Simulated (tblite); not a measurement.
# One shape, several levels: doublet [Al2H4F2]+

Wanted: a comparison of 3 runs (GFN2-xTB, IPEA1-xTB, GFN1-xTB) of doublet [Al2H4F2]+. 

Program for the calculation: tblite 0.8.0.

19 further runs of the same task are left out: 19 set aside as unsound or not needed.

### Step 1. The structure to begin with

[Al2H4F2]+: 8 atoms, total charge +1, spin state doublet. SMILES of the parent species: `[F+]1[AlH2-][F+][AlH2-]1`. The shape comes from GFN2-xTB, which is rough for such elements, and wasn't checked as a minimum. That shape belongs to the parent species and isn't relaxed for this state.

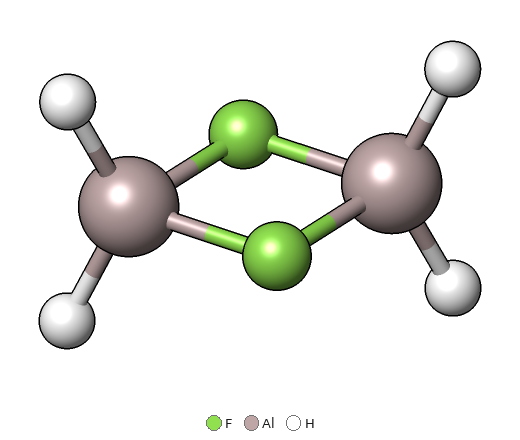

Viewed from a chosen angle; fluorine green, aluminium light grey, hydrogen white.

### Step 2. Energy and forces at GFN2-xTB (run 1)

xtb_job.py

```python
import json
import numpy as np
from ase import Atoms
from ase.units import Bohr
from tblite.ase import TBLite
from ase.units import kJ, mol as mol_
from ase.units import Debye

mol = Atoms(["F", "Al", "F", "Al", "H", "H", "H", "H"], positions=Bohr * np.array([
    [-1.342802, 0.107374, 1.759089],
    [0.211366, 2.641554, 0.021165],
    [1.334468, -0.106259, -1.762453],
    [-0.212745, -2.639607, -0.019219],
    [-1.748942, 4.045960, -1.570627],
    [2.391921, 3.685419, 1.600088],
    [1.753760, -4.038194, 1.568907],
    [-2.387045, -3.696229, -1.596970],
]))
start = mol.get_positions()

mol.calc = TBLite(method="GFN2-xTB", charge=1, multiplicity=2, accuracy=0.1)
print(f"E: {mol.get_potential_energy() / (kJ / mol_):.6f} kJ/mol")
print(f"Dipole: {np.linalg.norm(mol.get_dipole_moment()) / Debye:.4f} D")
print("Charges:", np.round(mol.get_charges(), 4))
print("Forces (eV/angstrom):")
for a, F in zip(mol, mol.get_forces()):
    print(f"{a.symbol:<2} {F[0]:11.6f} {F[1]:11.6f} {F[2]:11.6f}")
json.dump(dict(energy=mol.get_potential_energy(), forces=mol.get_forces().tolist(), dipole=mol.get_dipole_moment().tolist(), charges=mol.get_charges().tolist(),
               symbols=mol.get_chemical_symbols(), start=start.tolist(), final=mol.positions.tolist()), open("results.json", "w"))
```

On the command line:

```console
$ python xtb_job.py
```

Output:

```text
------------------------------------------------------------
  cycle        total energy    energy error   density error
------------------------------------------------------------
      1     -13.15336179369  -1.3196769E+01   7.5350178E-01
      2     -13.32575047060  -1.7238868E-01   4.3857327E-01
      3     -13.32607316767  -3.2269707E-04   1.6733094E-01
      4     -13.33424466606  -8.1714984E-03   1.2274513E-01
      5     -13.30648677622   2.7757890E-02   1.4764135E-01
      6     -13.35073387089  -4.4247095E-02   4.8435771E-02
      7     -13.35110339864  -3.6952775E-04   3.4900620E-02
      8     -13.35437809999  -3.2747014E-03   9.1960357E-03
      9     -13.35398175915   3.9634084E-04   1.6248094E-02
     10     -13.35463158407  -6.4982492E-04   1.0580021E-03
     11     -13.35463253506  -9.5098527E-07   7.3711122E-04
     12     -13.35463342220  -8.8714087E-07   4.2458652E-04
     13     -13.35463384313  -4.2093577E-07   4.8795396E-05
     14     -13.35463384823  -5.1010698E-09   2.5293214E-05
     15     -13.35463384983  -1.6000765E-09   2.9479195E-06
     16     -13.35463384985  -1.8195223E-11   1.1954514E-06
------------------------------------------------------------

 total:                                   0.004 sec
E: -35062.586348 kJ/mol
Dipole: 0.0093 D
Charges: [-0.1843  0.5616 -0.1846  0.5613  0.0616  0.0615  0.0615  0.0615]
Forces (eV/angstrom):
F     0.188538   -0.029276   -0.246607
Al   -0.042601   -0.526158   -0.025474
F    -0.186762    0.033194    0.250102
Al    0.043318    0.523346    0.017033
H    -0.235406    0.165376   -0.187119
H     0.266251    0.124956    0.196536
H     0.237961   -0.164826    0.192600
H    -0.271300   -0.126613   -0.197071
```

Run time: 0.22 s. Hardware: 1 thread of Intel Xeon at 2.70GHz, shared host.

### Step 3. Energy and gradient at IPEA1-xTB (run 2)

xtb_job.py

```python
# IPEA1-xTB energy and gradient with ASE
import json
import numpy as np
from ase import Atoms
from ase.units import Bohr
from tblite.ase import TBLite
from ase.units import kcal, mol as mol_
from ase.units import Debye

molecule = Atoms(["F", "Al", "F", "Al", "H", "H", "H", "H"], positions=Bohr * np.array([
    [-1.342802, 0.107374, 1.759089],
    [0.211366, 2.641554, 0.021165],
    [1.334468, -0.106259, -1.762453],
    [-0.212745, -2.639607, -0.019219],
    [-1.748942, 4.045960, -1.570627],
    [2.391921, 3.685419, 1.600088],
    [1.753760, -4.038194, 1.568907],
    [-2.387045, -3.696229, -1.596970],
]))
start = molecule.get_positions()

molecule.calc = TBLite(
    method="IPEA1-xTB",
    charge=1,
    multiplicity=2,
    accuracy=0.1,
    spin_polarization=1.0,
    verbosity=0,
)
print(f"E: {molecule.get_potential_energy() / (kcal / mol_):.6f} kcal/mol")
print(f"Dipole: {np.linalg.norm(molecule.get_dipole_moment()) / Debye:.4f} D")
print("Charges:", np.round(molecule.get_charges(), 4))
print("Forces (eV/angstrom):")
for a, F in zip(molecule, molecule.get_forces()):
    print(f"{a.symbol:<2} {F[0]:11.6f} {F[1]:11.6f} {F[2]:11.6f}")
json.dump(dict(energy=molecule.get_potential_energy(), forces=molecule.get_forces().tolist(), dipole=molecule.get_dipole_moment().tolist(), charges=molecule.get_charges().tolist(),
               symbols=molecule.get_chemical_symbols(), start=start.tolist(), final=molecule.positions.tolist()), open("results.json", "w"))
```

On the command line:

```console
$ python xtb_job.py
```

Output:

```text
E: -9627.143543 kcal/mol
Dipole: 0.0109 D
Charges: [-0.191   0.5443 -0.1911  0.5444  0.0733  0.0732  0.0734  0.0734]
Forces (eV/angstrom):
F    -0.211047   -0.007163    0.279371
Al    0.048536    0.439799   -0.034358
F     0.215537    0.006712   -0.277430
Al   -0.047179   -0.439239    0.027435
H     0.512473   -0.206212    0.410801
H    -0.540622   -0.111473   -0.395965
H    -0.511259    0.202779   -0.403983
H     0.533562    0.114796    0.394130
```

Run time: 0.25 s. Hardware: 1 thread of Intel Xeon at 2.70GHz, shared host.

### Step 4. Energy and gradient at GFN1-xTB (run 3)

job.py

```python
import json
import numpy as np
from tblite.interface import Calculator
from tblite.interface import symbols_to_numbers

geometry = """
F     -0.710580     0.056820     0.930870
Al     0.111850     1.397850     0.011200
F      0.706170    -0.056230    -0.932650
Al    -0.112580    -1.396820    -0.010170
H     -0.925500     2.141030    -0.831140
H      1.265750     1.950240     0.846730
H      0.928050    -2.136920     0.830230
H     -1.263170    -1.955960    -0.845080
"""
lines = [l.split() for l in geometry.strip().splitlines()]
symbols = [l[0] for l in lines]
numbers = np.array(symbols_to_numbers(symbols))
positions = np.array([l[1:4] for l in lines], float) / 0.52917721

tb = Calculator("GFN1-xTB", numbers, positions, charge=1, uhf=1)
tb.set("accuracy", 0.1)
res = tb.singlepoint()

print(f"total energy: {res.get('energy') * 627.5095:.8f} kcal/mol")
eps = np.atleast_2d(res.get("orbital-energies")) * 27.211386
occ = np.atleast_2d(res.get("orbital-occupations"))
filled = occ.sum(axis=0) if eps.shape[0] == 1 else occ[0]
homo = np.nonzero(filled > 0.5)[0].max()
print("  MO   occupation   energy/eV")
for i in range(max(0, homo - 4), min(eps.shape[1], homo + 5)):
    print(f"{i + 1:4d} {filled[i]:10.4f} {eps[0, i]:12.4f}")
mu = res.get("dipole") * 2.541746
print(f"|mu|: {np.linalg.norm(mu):.4f} D, components " + " ".join(f"{c:.4f}" for c in mu))
q = res.get("charges")
g = res.get("gradient")
print("atom     charge      dE/dx        dE/dy        dE/dz   (Eh/bohr)")
for i, s in enumerate(symbols):
    print(f"{s:<2}{i + 1:<3} {q[i]:9.4f} {g[i, 0]:12.7f} {g[i, 1]:12.7f} {g[i, 2]:12.7f}")
print(f"gradient norm {np.linalg.norm(g):.6f} Eh/bohr")
out = {k: np.asarray(res.get(k)).tolist() for k in ("energy", "gradient", "charges", "dipole", "orbital-energies", "orbital-occupations")}
out.update(symbols=symbols, positions=(positions * 0.529177210903).tolist())
json.dump(out, open("results.json", "w"))
```

On the command line:

```console
$ python job.py
```

Output:

```text
------------------------------------------------------------
  cycle        total energy    energy error   density error
------------------------------------------------------------
      1     -14.46137040092  -1.4489583E+01   4.6542280E-01
      2     -14.64040707392  -1.7903667E-01   2.0602688E-01
      3     -14.63506091566   5.3461583E-03   8.9450226E-02
      4     -14.59618752701   3.8873389E-02   1.2204286E-01
      5     -14.62737830861  -3.1190782E-02   8.0562100E-02
      6     -14.65053870025  -2.3160392E-02   2.7951395E-02
      7     -14.65305065767  -2.5119574E-03   4.5725377E-03
      8     -14.65299866430   5.1993364E-05   4.9502614E-03
      9     -14.65302644574  -2.7781434E-05   4.3521599E-03
     10     -14.65310758696  -8.1141226E-05   7.6301480E-04
     11     -14.65311005503  -2.4680712E-06   8.2990451E-05
     12     -14.65311006172  -6.6880599E-09   5.1608710E-05
     13     -14.65311007289  -1.1172455E-08   1.1287243E-05
     14     -14.65311007339  -4.9177196E-10   3.0347320E-06
     15     -14.65311007343  -3.8932413E-11   7.6195242E-07
------------------------------------------------------------

 total:                                   0.011 sec
total energy: -9194.96577562 kcal/mol
  MO   occupation   energy/eV
   8     2.0000     -19.1946
   9     2.0000     -19.1423
  10     2.0000     -19.0015
  11     1.9938     -17.8873
  12     1.0062     -17.6252
  13     0.0000     -10.9616
  14     0.0000      -9.5759
  15     0.0000      -8.7675
  16     0.0000      -8.2196
|mu|: 0.0096 D, components -0.0006 0.0005 0.0096
atom     charge      dE/dx        dE/dy        dE/dz   (Eh/bohr)
F 1     -0.2926   -0.0028057    0.0006141    0.0036263
Al2      0.6727    0.0000225    0.0022309    0.0005943
F 3     -0.2927    0.0026982   -0.0006210   -0.0036863
Al4      0.6728    0.0000023   -0.0022308   -0.0004737
H 5      0.0600   -0.0028340    0.0019113   -0.0023783
H 6      0.0598    0.0030977    0.0013389    0.0021694
H 7      0.0600    0.0028044   -0.0018763    0.0022829
H 8      0.0600   -0.0029854   -0.0013670   -0.0021345
gradient norm 0.010888 Eh/bohr
```

Run time: 0.25 s. Hardware: 1 thread of Intel Xeon at 2.70GHz, shared host.

### Step 5. All runs side by side

```tsv
run	level	spin polarization	energy (Eh)	largest force (eV/Å)	wall time
1	GFN2-xTB	–	-13.354634	0.528	0.22 s
2	IPEA1-xTB	1	-15.341830	0.688	0.25 s
3	GFN1-xTB	–	-14.653110	0.238	0.25 s
```

### Step 6. Results

```
                                    quantity         value
                         run 3: total energy  -14.65311 Eh
run 3: HOMO energy (as the program lists it)     -17.63 eV
run 3: LUMO energy (as the program lists it)     -10.96 eV
             run 3: largest force on an atom    0.238 eV/Å
```

What this shows: Force-field and semi-empirical energies have zeros of their own, so their totals don't compare. All runs together took 0.72 s, the longest 0.25 s.
